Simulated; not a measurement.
Single-point calculation, with input and output: Ga2AsN

The run: single-point calculation of Ga2AsN (P3m1, 4 atoms in the cell). Method and program: DFT, PBEsol, plane waves, PAW, no spin polarisation.

The structure was built on a prototype by a generator; it need not be a known phase. Some settings of this run were made unusual or wrong on purpose. The geometry comes from this level: r2SCAN. Figures and captions count atoms from 1; the log counts them from 0 in places.

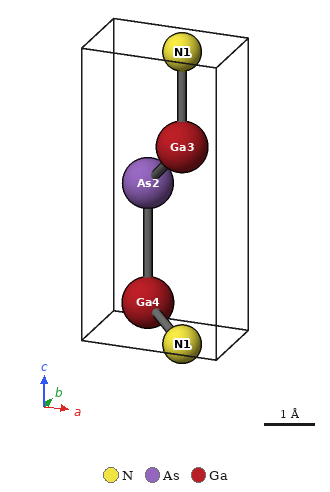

Figure 1. The structure as given in the input (ball-and-stick view of the cell of the calculation, seen slightly off an axis; atoms are numbered from 1 in the order of the input). Near neighbours in the crystal (not all of them lie inside the picture): N has 4 Ga at 1.95 to 2.13 Å; As has 4 Ga at 2.33 to 2.45 Å; Ga has 3 As at 2.33 Å and 1 N at 1.95 Å; Ga has 1 As at 2.45 Å and 3 N at 2.13 Å.

### The input
```yaml
crystal:
  lattice:
    - [3.5830262609, 0.0, 0.0]
    - [-1.7915131304, 3.1029917644, 0.0]
    - [0.0, 0.0, 6.0045419992]
  atoms:
    - { symbol: "N", position: [0.6666666667, 0.3333333333, -0.0015673631] }
    - { symbol: As, position: [0.3333333333, 0.6666666667, 0.4933170938] }
    - { symbol: Ga, position: [0.6666666667, 0.3333333333, 0.6736064419] }
    - { symbol: Ga, position: [0.3333333333, 0.6666666667, 0.0846438272] }
kpoints:
  mp_grid: { grid: [6, 6, 4] }
hamiltonian:
  xc: pbesol
scf:
  occupations: { method: fermi_dirac, width: 0.02 }
  n_extra_bands: 5
  max_iter: 93
output:
  forces: true
  stress: true
  eigenvalues: true
basis:
  ecutwfc: 40
```

Hardware: 4 threads of Arm Neoverse N1, 54 GiB of memory available, shared host.

Launched with:
```bash
dft run input.yaml --threads 4 --pin off --max-ram 3686MiB --backend cpu --events-out ev --progress --plain --runs-dir out
```

### Log
```
Warning: basis.ecutwfc = 40 eV is below the records' recommended 420 eV, and the density's cutoff is lower with it unless basis.ecutrho_ratio is high enough to keep the records' density cutoff: compare with a run at a higher cutoff
scf.n_extra_bands = 5 over 23 filled bands (N_el = 46.0): the run solves 28 bands
Engine: dft, aarch64-unknown-linux-gnu
Pseudopotentials: kind: paw
Pseudopotential: N, paw, valence charge 5, recommended cutoff 420 eV (normal), N.paw
Pseudopotential: As, paw, valence charge 15, recommended cutoff 420 eV (normal), As.paw
Pseudopotential: Ga, paw, valence charge 13, recommended cutoff 420 eV (normal), Ga.paw
Functional definition: PBEsol
  exchange = pbesol_x
  correlation = pbesol_c
Crystal: 4 atoms, lattice volume = 66.759 Å³
Basis set: ecut = 40 eV, 37 PW (Γ), exchange–correlation on 16×16×30 points (8 copies of the dense FFT grid, shifted against one another)
Bands: 28, of which v1, the nominal top of the filled ones, is band 23 counted from 1 (22 counted from 0)
Symmetry: 6 space group operations
Space group: P3m1 (ITA 156), of the structure as read, at distance tolerance 4.1e-5 Å
k-points: 24 of 144 (time reversal used)
Non-local potential: N, projectors of the file, l = 0: 2, l = 1: 2, l = 2: 1
Non-local potential: As, projectors of the file, l = 0: 2, l = 1: 2, l = 2: 3, l = 3: 1
Non-local potential: Ga, projectors of the file, l = 0: 2, l = 1: 2, l = 2: 3, l = 3: 1
PAW form: soft (Blöchl's): semilocal exchange-correlation on the pseudo side does not see the compensation charge
PAW frozen core: N, regenerated for the run's functional, and the local potential with it (the file was generated under x = pbe(κ = 0.804, μ = 0.2195149727645171), c = pbe(β = 0.06672455060314922))
PAW frozen core: As, regenerated for the run's functional, and the local potential with it (the file was generated under x = pbe(κ = 0.804, μ = 0.2195149727645171), c = pbe(β = 0.06672455060314922))
PAW frozen core: Ga, regenerated for the run's functional, and the local potential with it (the file was generated under x = pbe(κ = 0.804, μ = 0.2195149727645171), c = pbe(β = 0.06672455060314922))
PAW one-centre angular grid: N, 110 points (default); XC on 64 Gauss nodes
PAW one-centre angular grid: As, 590 points (default); XC on 64 Gauss nodes
PAW one-centre angular grid: Ga, 590 points (default); XC on 64 Gauss nodes
Initial density: superposition of atomic densities (neutral atoms: chi_scale 0, normalization atom), corrected by the library's trained network
Initial wavefunctions: pseudopotential atomic-orbital guess
Functional: x = pbesol(κ = 0.804, μ = 0.12345679012345678), c = pbesol(β = 0.046)
SCF iter   1: F=—  HF=-11648.451776 eV  |F-HF|=—  |Δ(HF+E_count)|=         —  Δρ=2.20e0  dr2=2.40e3  ethr=1.77e-3  ⟨swp⟩=1.0  Hψ=916  notcnv=0
preconditioner: auto → LDOS  [metal: Δε(μ)=0.018 eV  Ē_g=13.078 eV  σ=0.020 eV  W_gap=0.22  n_scr=22 (ndim 8)  ℏωp=30.8 eV  f_vac=0.383  D(μ)=3.26/eV (n_scr^D=34)  β→1.0]
SCF iter   2: F=—  HF=-9656.854768 eV  |F-HF|=—  |Δ(HF+E_count)|=    1.99e3  Δρ=2.86e-1  dr2=1.38e2  ethr=1.77e-3  ⟨swp⟩=4.2  Hψ=2785  notcnv=0  defer=10
SCF iter   3: F=—  HF=-9573.565077 eV  |F-HF|=—  |Δ(HF+E_count)|=    8.33e1  Δρ=5.36e-2  dr2=6.15e0  ethr=1.77e-3  ⟨swp⟩=3.8  Hψ=1658  notcnv=0  defer=10
SCF iter   4: F=—  HF=-9571.053815 eV  |F-HF|=—  |Δ(HF+E_count)|=    2.51e0  Δρ=1.69e-2  dr2=5.94e-1  ethr=1.77e-3  ⟨swp⟩=2.9  Hψ=1130  notcnv=0  defer=9
SCF iter   5: F=—  HF=-9570.920839 eV  |F-HF|=—  |Δ(HF+E_count)|=   1.33e-1  Δρ=5.53e-3  dr2=1.24e-1  ethr=1.29e-3  ⟨swp⟩=1.6  Hψ=862  notcnv=0  defer=9
SCF iter   6: F=—  HF=-9570.883859 eV  |F-HF|=—  |Δ(HF+E_count)|=   3.70e-2  Δρ=2.49e-3  dr2=1.44e-2  ethr=2.70e-4  ⟨swp⟩=2.6  Hψ=915  notcnv=0  defer=9
SCF iter   7: F=—  HF=-9570.878929 eV  |F-HF|=—  |Δ(HF+E_count)|=   4.93e-3  Δρ=1.04e-3  dr2=1.71e-3  ethr=3.13e-5  ⟨swp⟩=2.3  Hψ=921  notcnv=0  defer=8
SCF iter   8: F=—  HF=-9570.878369 eV  |F-HF|=—  |Δ(HF+E_count)|=   5.60e-4  Δρ=3.25e-4  dr2=1.32e-4  ethr=3.71e-6  ⟨swp⟩=2.0  Hψ=783  notcnv=0  defer=8
SCF iter   9: F=—  HF=-9570.878320 eV  |F-HF|=—  |Δ(HF+E_count)|=   4.93e-5  Δρ=1.16e-4  dr2=1.75e-5  ethr=2.87e-7  ⟨swp⟩=2.0  Hψ=739  notcnv=0  defer=8
SCF iter  10: F=—  HF=-9570.845958 eV  |F-HF|=—  |Δ(HF+E_count)|=   3.24e-2  Δρ=1.29e-4  dr2=2.84e-5  ethr=3.79e-8  ⟨swp⟩=2.6  Hψ=1266  notcnv=0  defer=9
SCF iter  11: F=—  HF=-9570.845956 eV  |F-HF|=—  |Δ(HF+E_count)|=   1.72e-6  Δρ=1.08e-4  dr2=2.12e-5  ethr=3.79e-8  ⟨swp⟩=1.0  Hψ=656  notcnv=0  defer=9
SCF iter  12: F=—  HF=-9570.845951 eV  |F-HF|=—  |Δ(HF+E_count)|=   5.14e-6  Δρ=3.92e-5  dr2=3.34e-6  ethr=3.79e-8  ⟨swp⟩=1.2  Hψ=661  notcnv=0  defer=9
SCF iter  13: F=—  HF=-9570.845950 eV  |F-HF|=—  |Δ(HF+E_count)|=   8.71e-7  Δρ=1.17e-5  dr2=3.47e-7  ethr=7.27e-9  ⟨swp⟩=1.3  Hψ=665  notcnv=0  defer=9
SCF iter  14: F=-9570.845950 eV  HF=-9570.845950 eV  |F-HF|=7.36e-9  |Δ(HF+E_count)|=   9.44e-8  Δρ=2.09e-6  dr2=9.79e-9  ethr=2.17e-10  ⟨swp⟩=5.7  Hψ=2246  notcnv=0
SCF 1 converged in 14 iterations: F = -9570.845950 eV  dr2 = 9.79e-9
  greatest PAW one-centre occupation: 0.969 electrons in one spin orbital (limit 2), on the Ga atom at site 2 (counted from 0), in its partial waves of l = 0
```

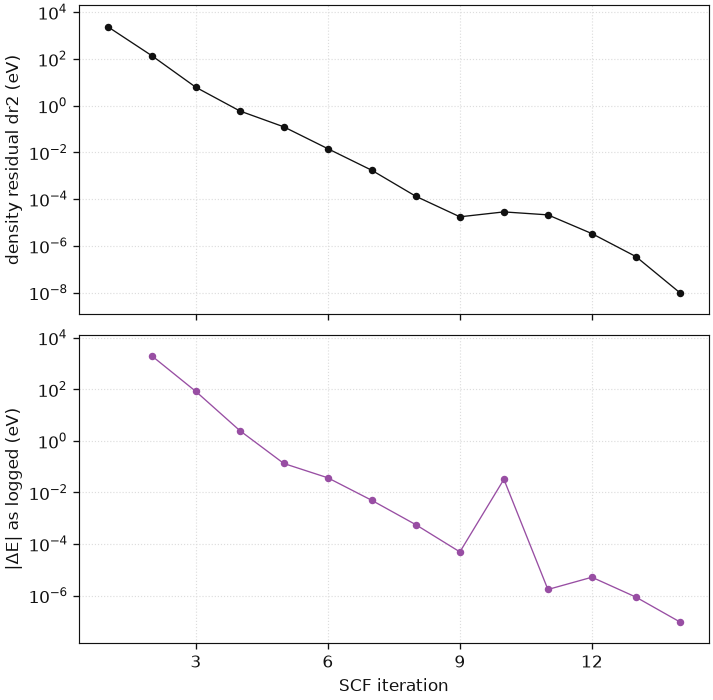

Figure 2. Convergence of the self-consistent field: density residual dr2 and size of the energy change against the SCF iteration. The residual falls almost steadily, with no more than small rises.

```
SCF converged after 14 iterations
Free energy (F): -9570.845950 eV
Harris-Foulkes:  -9570.845950 eV  (|F-HF|=7.36e-9)
Internal energy: -9570.840983 eV  (E = F + TS)
E sigma→0 (E₀):  -9570.843466 eV
Entropy (-TS):   -0.004968 eV (-1.242 meV/atom)
Fermi energy:    23.242783 eV
--- Per-component energies (eV) ---
  E_band       = -203.696186
  E_kinetic    = 1023.314978
  E_local      = -867.914309  (includes V_loc(G=0)·N_el)
  E_nonlocal   = 5.405548
  E_hartree    = 198.377921
  E_xc         = -612.982554
  E_vxc        = -706.113009  (∫ρ·V_xc dr)
  E_paw        = -5023.476853  (= ΣΔE_a)
  E_vpaw       = -53.619650  (= ΣTr[D̂ρ^β])
  E_aug_tail   = -1.526055  (compensation charges beyond the density's cutoff)
  E_ewald      = -4294.760140
  E_core_change = 2.720483  (= ΣΔE_core)
  E_smearing   = -0.004968  (= −TS)
  E_closure    = 0.000000  (closes the sum)
  Σ components = -9570.845950   (vs F -9570.845950, Δ=0.00e0)
--- Forces (eV/Å), atoms counted from 1 ---
  atom   1  N      0.00000000    -0.00000000    21.56640580
  atom   2  As    -0.00000000     0.00000000   -38.21854010
  atom   3  Ga     0.00000000    -0.00000000    34.63591021
  atom   4  Ga    -0.00000000     0.00000000   -17.98264200
  max |Σ_I F_I| component: 1.13e-3 eV/Å
--- Stress (GPa, compression-positive) ---
    -4158.295700       0.000000      -0.000000
        0.000000   -4158.295700       0.000000
       -0.000000       0.000000   -4161.573207
  P = ⅓ Tr σ = -4159.3882 GPa (-41593.882 kbar)
--- Band table (eV; the first three rows and the last of 24) ---
  k-point 0: bands = ["-55.0294", "-33.3257", "-27.7240", "-21.1566", "-21.1566", "-13.8593", "-8.0087", "-4.8750", "-4.8750", "-4.3927", "-0.8553", "1.3145", "1.3145", "1.8759", "3.6450", "3.6450", "9.8634", "9.8634", "15.9276", "16.9636", "16.9636", "21.4109", "21.4109", "24.4830", "29.5934", "29.5934", "30.4666", "33.0437"]
  k-point 1: bands = ["-53.6569", "-32.4527", "-27.9695", "-21.8711", "-21.8711", "-11.0360", "-7.7869", "-5.4031", "-5.4031", "-3.7613", "-0.4391", "1.3702", "1.3702", "3.6860", "3.6860", "9.5593", "9.9263", "9.9263", "17.0257", "17.0257", "20.6865", "21.4457", "21.4457", "25.7480", "29.5942", "29.5942", "31.2521", "33.2263"]
  k-point 2: bands = ["-47.5906", "-28.1859", "-18.3006", "-15.5468", "-15.5468", "-9.1945", "-5.6315", "0.8521", "0.8521", "2.4626", "4.9976", "4.9976", "6.9873", "10.6524", "10.6524", "14.8669", "14.8669", "15.6302", "21.3167", "21.3167", "25.9240", "28.6408", "28.6408", "31.2255", "31.9240", "36.1023", "37.5658", "37.5658"]
  k-point 23: bands = ["-55.7262", "-38.5135", "-28.3172", "-28.0619", "-23.9562", "-21.2454", "-14.9014", "-12.9913", "-11.0013", "-8.3589", "-7.4467", "-3.3352", "-2.8901", "-1.2983", "0.5906", "1.7045", "5.6529", "7.1090", "8.5005", "13.7315", "16.6816", "17.3675", "17.8861", "23.5077", "23.7999", "24.2084", "30.3477", "32.5958"]
```

### What the run reported

| quantity | value |
| --- | --- |
| outcome | converged |
| space group (tolerance 0.01 Å) | P3m1 (156) |
| electrons treated | 46 |
| free energy | −9570.8460 eV |
| Fermi energy | 23.243 eV |
| band gap | none (metallic) |
| pressure | −4159.39 GPa |
| largest force (length of the vector) | 38.219 eV/Å |
| wall time | 0.91 s (CPU time 2.3 s) |
| peak memory | 0.28 GiB |

### Diagnosis

Some settings of this run were drawn to be unusual or wrong. It converged; results that depend on the unusual settings are not reference values. The program warns: the cutoff is below the recommended one.
